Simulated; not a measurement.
# Metal on semiconductor: Si/AlP/CoSi2, part 3 of 5

Wanted: barrier heights, local density of states and T(E) for Si/AlP/CoSi2. The semiconductor is Si diamond(111), undoped, with its far face capped by hydrogen, and the metal is CoSi2 fluorite(111), with AlP zinc blende(111) between them (whole bilayers). After relaxation the nearest pair at the metal is Si–Al at 2.50 Å, along the normal. The common net has a side of 3.868 Å, which strains the semiconductor by +0.0 %, the layer between by -0.7 % and the metal by +2.1 %, against typed lattice constants near PBE's. The first steps treat the bulk crystals alone.

PBE DFT, plane waves, PAW files (the session's first sound run).

So far. Step 4 (Relaxing the interfaces): The largest force component on a free atom ends at 0.011 eV/Å. At one or more of this run's solves the program warned of density in the dipole ramp over its bound, where dipole, forces and levels can be off.

## (5) The contact's transmission, atomic planes in the barrier 4, gap between the electrodes 8.79 Å

This step: PBE DFT, plane waves, PAW files; ballistic transmission by layer matching between semi-infinite leads.

System of this step: Si/AlP/CoSi2. The cell holds 52 atoms: 38 Si, 2 P, 2 Al, 9 Co and 1 H. Its edges and angles: a = 3.868 Å, b = 3.868 Å, c = 93.133 Å, α = 90.0°, β = 90.0°, γ = 120.0°. Regions: left electrode, 20 atoms (20 Si); barrier, 4 atoms (2 P and 2 Al); right electrode, 27 atoms (18 Si and 9 Co). Vacuum lies along c.

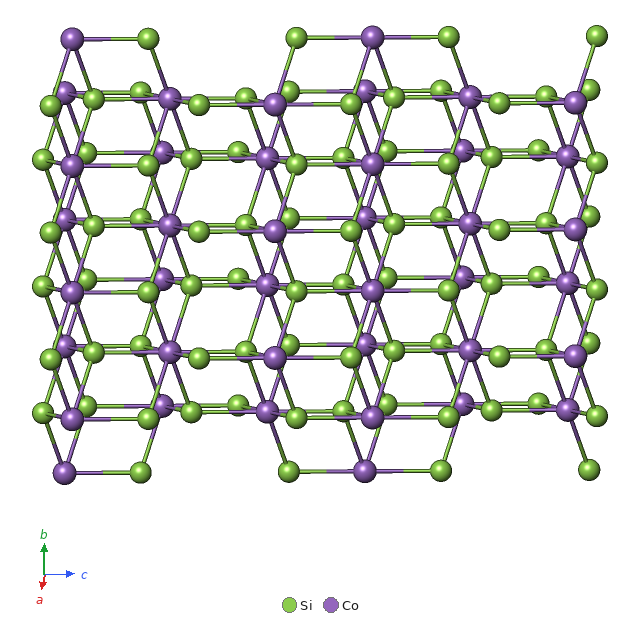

The cell of this step (silicon green, phosphorus blue, aluminium red, cobalt purple, hydrogen orange). Drawn is a stretch of 17 Å of the 65 Å that the atoms span along c, seen along the normal of the bc plane, with neighbouring cells across it.

The semiconductor is one lead and the metal the other. The lead's open channels mark its band edges against the Fermi level.

input.yaml

```yaml
crystal:
  lattice:
    - [3.868, 0.0, 0.0]
    - [-1.934, 3.3497862618, 0.0]
    - [0.0, 0.0, 93.1325872189]
  atoms:
    - { symbol: Si, position: [0.66666667, 0.33333333, 0.1664293934] }
    - { symbol: Si, position: [0.0, 0.0, 0.1749066464] }
    - { symbol: Si, position: [0.0, 0.0, 0.2003384054] }
    - { symbol: Si, position: [0.33333333, 0.66666667, 0.2088156583] }
    - { symbol: Si, position: [0.33333333, 0.66666667, 0.2342474173] }
    - { symbol: Si, position: [0.66666667, 0.33333333, 0.2427246703] }
    - { symbol: Si, position: [0.66666667, 0.33333333, 0.2681564292] }
    - { symbol: Si, position: [0.0, 0.0, 0.2766336822] }
    - { symbol: Si, position: [0.0, 0.0, 0.3020654411] }
    - { symbol: Si, position: [0.33333333, 0.66666667, 0.3105426941] }
    - { symbol: Si, position: [0.33333333, 0.66666667, 0.3359744531] }
    - { symbol: Si, position: [0.66666667, 0.33333333, 0.344451706] }
    - { symbol: Si, position: [0.66666667, 0.33333333, 0.369883465] }
    - { symbol: Si, position: [0.0, 0.0, 0.378360718] }
    - { symbol: Si, position: [0.0, 0.0, 0.4037924769] }
    - { symbol: Si, position: [0.33333333, 0.66666667, 0.4122697299] }
    - { symbol: Si, position: [0.33333333, 0.66666667, 0.4377014888] }
    - { symbol: Si, position: [0.66666667, 0.33333333, 0.4461787418] }
    - { symbol: Si, position: [0.66666667, 0.33333333, 0.4715577185] }
    - { symbol: Si, position: [0.0, 0.0, 0.4796315831] }
    - { symbol: P, position: [0.0, 0.0, 0.5041968395] }
    - { symbol: Al, position: [0.33333333, 0.66666667, 0.5129900937] }
    - { symbol: P, position: [0.33333333, 0.66666667, 0.5382930882] }
    - { symbol: Al, position: [0.66666667, 0.33333333, 0.5471635439] }
    - { symbol: Si, position: [0.66666667, 0.33333333, 0.5740571521] }
    - { symbol: Co, position: [0.0, 0.0, 0.5801947011] }
    - { symbol: Si, position: [0.33333333, 0.66666667, 0.5874728002] }
    - { symbol: Si, position: [0.0, 0.0, 0.6044912632] }
    - { symbol: Co, position: [0.33333333, 0.66666667, 0.612369774] }
    - { symbol: Si, position: [0.66666667, 0.33333333, 0.6202482848] }
    - { symbol: Si, position: [0.33333333, 0.66666667, 0.6372667477] }
    - { symbol: Co, position: [0.66666667, 0.33333333, 0.6451452586] }
    - { symbol: Si, position: [0.0, 0.0, 0.6530237694] }
    - { symbol: Si, position: [0.66666667, 0.33333333, 0.6700422323] }
    - { symbol: Co, position: [0.0, 0.0, 0.6779207432] }
    - { symbol: Si, position: [0.33333333, 0.66666667, 0.685799254] }
    - { symbol: Si, position: [0.0, 0.0, 0.7028177169] }
    - { symbol: Co, position: [0.33333333, 0.66666667, 0.7106962277] }
    - { symbol: Si, position: [0.66666667, 0.33333333, 0.7185747386] }
    - { symbol: Si, position: [0.33333333, 0.66666667, 0.7355932015] }
    - { symbol: Co, position: [0.66666667, 0.33333333, 0.7434717123] }
    - { symbol: Si, position: [0.0, 0.0, 0.7513502231] }
    - { symbol: Si, position: [0.66666667, 0.33333333, 0.7683686861] }
    - { symbol: Co, position: [0.0, 0.0, 0.7762471969] }
    - { symbol: Si, position: [0.33333333, 0.66666667, 0.7841257077] }
    - { symbol: Si, position: [0.0, 0.0, 0.8011441707] }
    - { symbol: Co, position: [0.33333333, 0.66666667, 0.8090226815] }
    - { symbol: Si, position: [0.66666667, 0.33333333, 0.8169011923] }
    - { symbol: Si, position: [0.33333333, 0.66666667, 0.8339196552] }
    - { symbol: Co, position: [0.66666667, 0.33333333, 0.8417981661] }
    - { symbol: Si, position: [0.0, 0.0, 0.8496766769] }
    - { symbol: H, position: [0.66666667, 0.33333333, 0.1503233231] }
kpoints:
  mp_grid: { grid: [8, 8, 1] }
scf:
  occupations: { method: fermi_dirac, width: 0.1 }
  max_iter: 150
hamiltonian:
  xc: pbe
efield:
  axis: 3
  dipole_correction: true
output:
  transmission:
    kmesh: [12, 12]
    e_range: [-2.5, 2.5]
    de: 0.05
    leads: [[8, 10], [37, 40]]
  dos: { projected: true, e_range: [-6, 5], de: 0.05 }
  write_potential: true
  write_density: true
  volumetric_format: npy
  elf: true
```

Launch:

```sh
$ dft run input.yaml --threads 8 --pin off --max-ram 24576MiB --backend cpu --events-out ev --progress --plain --runs-dir out
```

Numbers of over 12 decimals in the logs are rounded to 6 here.

The program printed:

```text
[...]
Crystal: 52 atoms, lattice volume = 1206.716 Å³
Basis set: ecut = 420 eV, 23807 PW (Γ)
Bands: 213, of which v1, the nominal top of the filled ones, is band 161 counted from 1 (160 counted from 0)
Symmetry: 6 space group operations
[...]
k-points: 10 of 64 (time reversal used)
[...]
SCF iter   1: F=—  HF=-72911.266388 eV  |F-HF|=—  |Δ(HF+E_count)|=         —  Δρ=5.96e-3  dr2=1.71e1  ethr=1.77e-3  p=-0.062 e·Å  D=-9.24e-3 V/Å  ΔV_dip=0.86 eV  dr2_dipole=6.66e0  V_vac-E_F(+/−)=4.59/3.73 eV  ⟨swp⟩=9.5  Hψ=12068  notcnv=0  defer=94
[...]
SCF iter  20: F=-72911.161029 eV  HF=-72911.161029 eV  |F-HF|=1.77e-7  |Δ(HF+E_count)|=   1.16e-6  Δρ=1.59e-6  dr2=4.39e-8  ethr=3.11e-11  p=-0.051 e·Å  D=-7.67e-3 V/Å  ΔV_dip=0.71 eV  dr2_dipole=2.72e-9  V_vac-E_F(+/−)=4.96/4.24 eV  ⟨swp⟩=16.3  Hψ=10262  notcnv=0
SCF 1 converged in 20 iterations: F = -72911.161029 eV  dr2 = 4.39e-8
[...]
transmission: 142 of 1349 steps passed
transmission: 273 of 1349 steps passed
[...]
transmission: 1349 of 1349 steps passed
WARN: The output density's exchange-correlation potential varies sharply where the density is thin. Do not read a vacuum level from v_tot or v_xc, or from such a field of the output density. On a cell that repeats whose density bears no net charge and no dipole along the vacuum's axis use v_es (v_loc + v_h of the components); under efield.dipole_correction with no amplitude use v_es + v_field, which holds any externa [...]
SCF converged after 20 iterations
Free energy (F): -72911.161029 eV
[...]
Internal energy: -72910.757775 eV  (E = F + TS)
E sigma→0 (E₀):  -72910.959402 eV
Entropy (-TS):   -0.403255 eV (-7.755 meV/atom)
Fermi energy:    4.951754 eV
Dipole field:    D = -0.007697 V/Å  (p = -0.051326 e·Å, saw-weighted, corrected)
Work function:   Φ+ = 4.9606 eV   Φ− = 4.2438 eV
[...]
--- Band table (eV; the first three rows and the last of 10) ---
  k-point 0: bands = [... 157 lower, 6.0387, 6.0943, 6.1359, 6.1545, 6.1545, 6.2691, 6.3384, 6.4271, ... 48 higher]
  k-point 1: bands = [... 157 lower, 5.7990, 5.9232, 6.0647, 6.1672, 6.2196, 6.4094, 6.4364, 6.4552, ... 48 higher]
  k-point 2: bands = [... 157 lower, 4.8573, 4.9135, 5.1656, 5.4829, 5.4845, 5.5255, 5.7309, 5.7746, ... 48 higher]
  k-point 9: bands = [... 157 lower, 4.1929, 4.2953, 4.4013, 4.4905, 4.4924, 4.5253, 4.5322, 4.9854, ... 48 higher]
--- Transmission ---
  basis      : 121 plane waves across, 71 finite elements along
  points     : 19, standing for a mesh of 12 x 12
  energies   : 101 from -2.500000 to 2.500000 eV about the Fermi level, 0.050000 eV apart; the leads are filled to 0.000000 eV, and channels, transmission and decay are at 0.000000 eV
  crystal 0  : Si2, at the sites [8, 10], period 3.1580 Å, over 30.00 Å; its Hamiltonian steps by up to 28.8 meV: too much for a lead, lay more layers or, if its atoms are ordered, name the step of that order
    offset         : up to 0.0000 Å between an atom of the period and one for which it stands
    channels       : 0.000000e0 a spin
    conductance    : none, the energies end too early or step too widely for 300 K: set another output.transmission.e_range or a lower de, or, where they end at an eighth of basis.ecutwfc, a higher one
    slowest decay  : 0.0944 /Å at (0.0000, 0.0000)
  crystal 1  : Si2Co1, at the sites [37, 40], period 3.0525 Å, over 25.44 Å; its Hamiltonian steps by up to 8.9 meV
[...]
channels       : 1.270833e0 a spin
[...]
slowest decay  : 0.0674 /Å at (0.4167, 0.0833)
  junction   : crystal 0 to crystal 1, 29.71 to 64.66 Å
    transmission   : 0.000000e0 a spin
[...]
```

Run time: 3.3 min. Hardware: 8 threads of Arm Neoverse V2, shared host; peak memory 9.3 GiB.

In the SCF lines HF is the Harris–Foulkes energy and dr2 the Hartree energy of the density residual, in eV; the loop may stop once dr2 is under the threshold and the program's other checks hold. Hψ counts applications of the Hamiltonian.

Numbers from this step:

```yaml
free_energy: -72911.1610 eV
fermi_energy: 4.952 eV
level_to_which_the_leads_are_filled: 0 eV from the Fermi level
transmission_at_the_fermi_level_a_spin_zone_mean: 0
channels_of_the_lower_lead: 0
channels_of_the_upper_lead: 1.271
potential_step_in_the_lower_lead: 28.8 meV
potential_step_in_the_upper_lead: 8.9 meV
work_function_upper_face: 4.961 eV
work_function_lower_face: 4.244 eV
dipole_moment: -0.05133 e·Å
dipole_field: -0.007697 V/Å
```

One spin. Table of transmission, zone mean by energy, zero at the Fermi level:

| energy (eV) | transmission, zone mean |
| --- | --- |
| -2.5000 | 0.627 |
| -2.2500 | 0.236 |
| -2.0000 | 0.105 |
| -1.7500 | 0.0724 |
| -1.5000 | 0.0453 |
| -1.2500 | 0.00982 |
| -1.0000 | 0.00334 |
| -0.7500 | 0.00135 |
| -0.5000 | 1.2e-4 |
| -0.2500 | 0 |
| 0.0000 | 0 |
| 0.2500 | 0 |
| 0.5000 | 0.00763 |
| 0.7500 | 0.00607 |
| 1.0000 | 0.0123 |
| 1.2500 | 0.0254 |
| 1.5000 | 0.0956 |
| 1.7500 | 0.299 |
| 2.0000 | 0.426 |
| 2.2500 | 0.616 |
| 2.5000 | 0.743 |

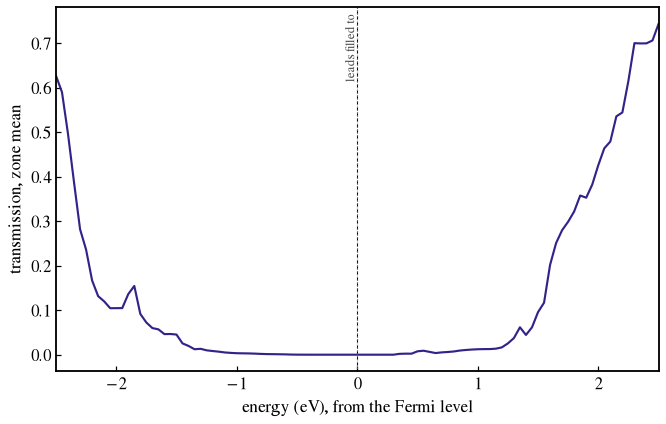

Transmission, zone mean, plotted against energy.

One spin. The open channels, zone mean by energy, zero at the Fermi level:

| energy (eV) | lower lead | upper lead |
| --- | --- | --- |
| -2.500 | 1.72 | 1.40 |
| -2.000 | 1.55 | 1.55 |
| -1.500 | 0.854 | 1.90 |
| -1.000 | 0.354 | 1.63 |
| -0.500 | 0.0208 | 1.79 |
| 0.000 | 0 | 1.27 |
| 0.500 | 0.292 | 0.986 |
| 1.000 | 0.833 | 0.597 |
| 1.500 | 1.57 | 0.715 |
| 2.000 | 2.24 | 1.22 |
| 2.500 | 1.83 | 1.83 |

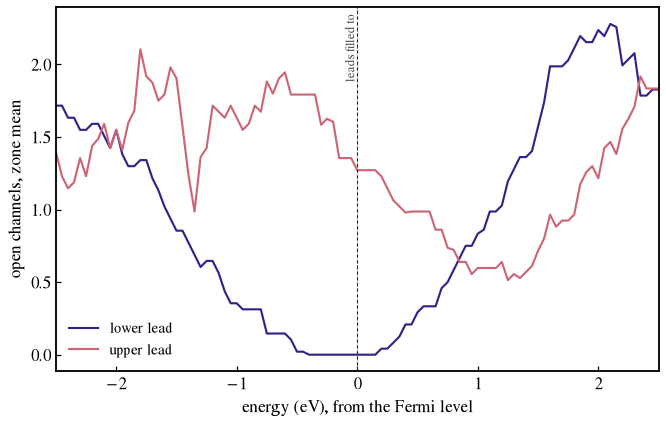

Open channels, zone mean against energy.

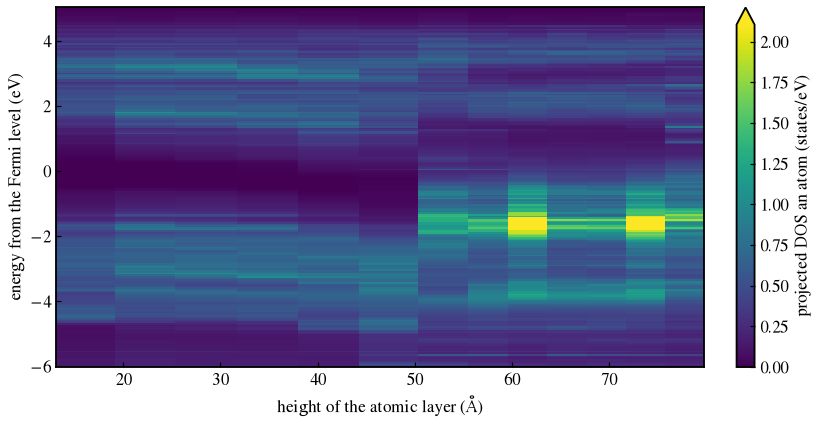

Projected DOS an atom over height of the atomic layer and energy from the Fermi level. Layers: H Si Si Si Si Si Si Si Si Si Si Si Si Si Si Si Si Si Si Si Si P Al P Al Si Co Si Si Co Si Si Co Si Si Co Si Si Co Si Si Co Si Si Co Si Si Co Si Si Co Si; projections on atoms miss part of the total, and the computed bands can run out at the top of the range; a column is the mean of 4 neighbouring layers, the last of those left over.

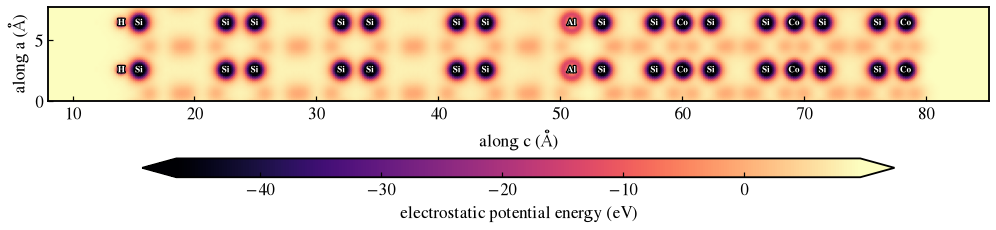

Electrostatic potential energy in the ca plane at fractional y = 0.333, with atoms of Si and Al and Co and H within 0.2 Å of it. With pseudopotentials it is smooth inside the atoms' cores, unlike the true potential. The far vacuum is left out of the map.

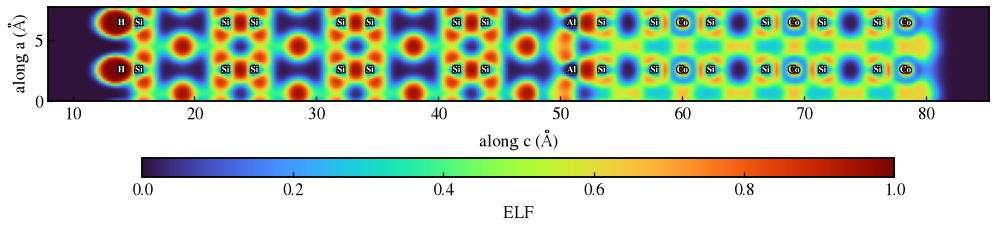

ELF in the ca plane at fractional y = 0.333, with atoms of Si and Al and Co and H within 0.2 Å of it. It is the smooth field of the valence electrons, not physical close to the nuclei. The far vacuum is left out of the map.

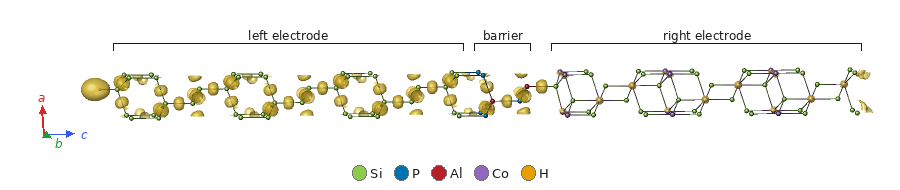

Surface of ELF = 0.85. Bonds to atoms that aren't drawn are left out. H lies hidden behind other atoms in this view.

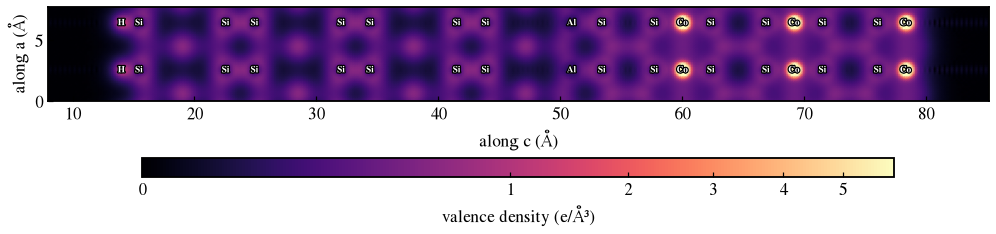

Valence density in the ca plane at fractional y = 0.333, with atoms of Si and Al and Co and H within 0.2 Å of it. It is the smooth field of the valence electrons, not physical close to the nuclei. The colour scale is stretched toward low values. The far vacuum is left out of the map.

The semiconductor's channels close between -0.45 and +0.20 eV. In the worse lead the potential repeats within 29 meV, which the program flags as too much for a lead, so the lead is short or a field runs through it.

(Continued in part 4 of 5.)

[Logs are printed without paths, hosts, clocks, repeated set-up lines and the standing remarks that a program may print on its own settings, such as how far it seeks lower states.]

[Hosts, paths, dates, database ids (printed as entryN), source tags and the programs' standing remarks are cut or masked in the printed files.]
